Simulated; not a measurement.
# A thicker film of Li2Se (111) from two thinner ones

In a field along its normal an insulating film takes a dipole p. Written as a length, p/(ε₀AE), it should grow by 1 − 1/ε for each ångström added.

**Method.** Plane waves with PAW datasets (the program's set soft_2), PBE; antifluorite films relaxed at a bulk in-plane lattice constant near the measured one, then held in weak fields of both signs with a dipole correction (A is the cell's area, E the outer field).

```tsv
run	distance between the outer atoms (Å)	p/(ε₀AE) (Å)
2 units	4.809	5.911
3 units	8.283	8.593
5 units	15.222	?
```

**Question.** What value belongs in the row marked “?”, and how far can the other rows tell?

Two rows fix a line: slope = (8.593 − 5.911) / (8.283 − 4.809) = 0.7720, intercept 2.1985. That slope means ε = 1/(1 − 0.7720) = 4.39. At 15.222 it gives 0.7720 × 15.222 + 2.1985 = 13.950 Å, beyond the rows fitted. Rounding of the rows alone allows about ±0.004 Å there; two rows can't show whether the line holds.

The run itself gives 13.936 Å: a miss of −0.014 Å, or 0.1 % of the value. The length is met to within 1 %, though ε is more sensitive than the length: the two thickest films give ε = 4.35.

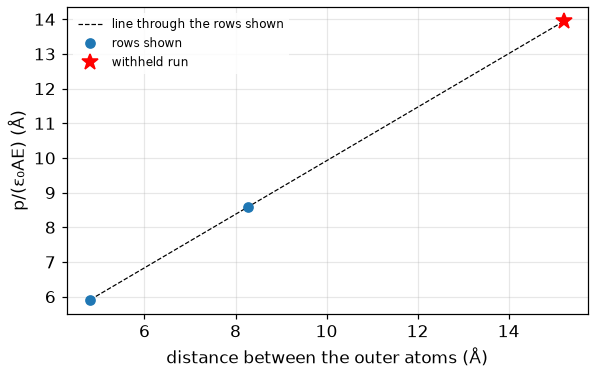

The fit and the withheld run.

**Limits.** This is the electronic response alone. A unit is one step of the cut along the normal (a plane, a pair of planes or a cell), and the layers relax along it, away from their bulk spacing where the functional's lattice constant differs from the one held.

Measured cost of this study's runs, whether or not they are used above (Li2Se), all on 4 threads of Arm Neoverse V1, shared host:

| run | level | atoms | k-mesh | cutoff | runs | wall time |
| --- | --- | --- | --- | --- | --- | --- |
| relaxation of atoms | PBE | 6 | 6×6×1 | 420 eV | 3 | 5.1 to 13 s each |
| SCF | PBE | 6 | 6×6×1 | 420 eV | 2 | 2.7 s each |
| relaxation of atoms | PBE | 9 | 6×6×1 | 420 eV | 3 | 8.9 to 22 s each |
| SCF | PBE | 9 | 6×6×1 | 420 eV | 2 | 4.7 s each |
| relaxation of atoms and DOS | PBE | 15 | 6×6×1 | 420 eV | 1 | 52 s |
| SCF | PBE | 15 | 6×6×1 | 420 eV | 2 | 11 to 12 s each |
| relaxation of atoms | PBE | 15 | 6×6×1 | 420 eV | 2 | 20 to 21 s each |
| SCF and bands | PBE | 3 | 8×8×8 | 420 eV | 1 | 1.1 s |
| align-bands (post-processing) | PBE | 15 | – | – | 2 | 0.06 to 0.08 s each |
| SCF | HSE06 | 3 | 6×6×6 | 420 eV | 1 | 6.8 s |

[Logs are printed without paths, hosts, clocks, repeated set-up lines and the standing remarks that a program may print on its own settings, such as how far it seeks lower states.]
